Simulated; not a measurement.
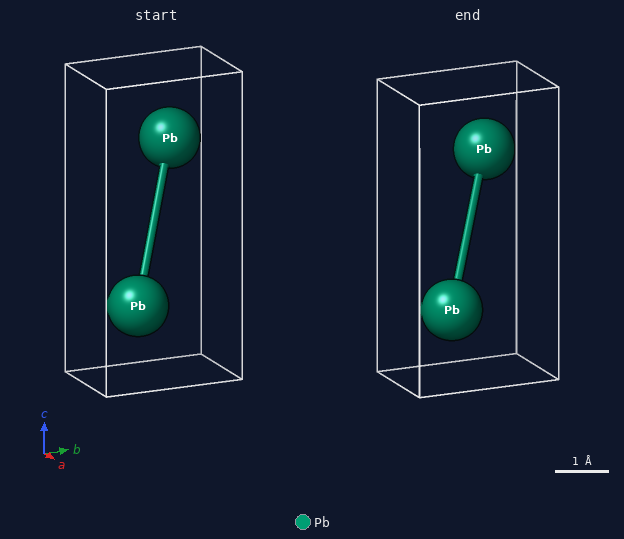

The structure of crystalline Pb (built on the hcp type) before (left) and after (right) a relaxation, at one scale.

A ball-and-stick model of the cell of the calculation, seen slightly off an axis.

Case: volume 31.685 Å^3/atom.

Theory: DFT HSE06, scalar-relativistic, plane waves, PAW. Set-up: plane-wave cutoff 600 eV; k-point mesh 8 × 8 × 4; occupations gaussian; smearing width 0.05 eV; no spin polarisation; cell relaxed at fixed volume; force threshold 0.01 eV/Å; at most 40 steps.

Q: What changed between the two?

A: Over 4 accepted moves (5 points after the start) the energy falls by 16.4 meV per atom. All forces vanish by symmetry, so only the cell relaxes. Pressure: −1.15 GPa at the start and −0.77 GPa at the end. At 1 point the geometry stayed and the basis and grid were re-selected for the new cell (energy shift of less than 0.05 meV per atom at most each time). No atom moves by more than 0.005 Å relative to the cell. The drawn cell changes at constant volume: a = b 3.519 → 3.609 Å (+2.6 %), c 5.908 → 5.617 Å (−4.9 %). Near-neighbour distances that change, for instance: Pb–Pb 3.519 → 3.609 Å, Pb–Pb 3.585 → 3.497 Å. The space group stays P6_3/mmc (No. 194). The run took of the order of 14 core-minutes on a shared host.
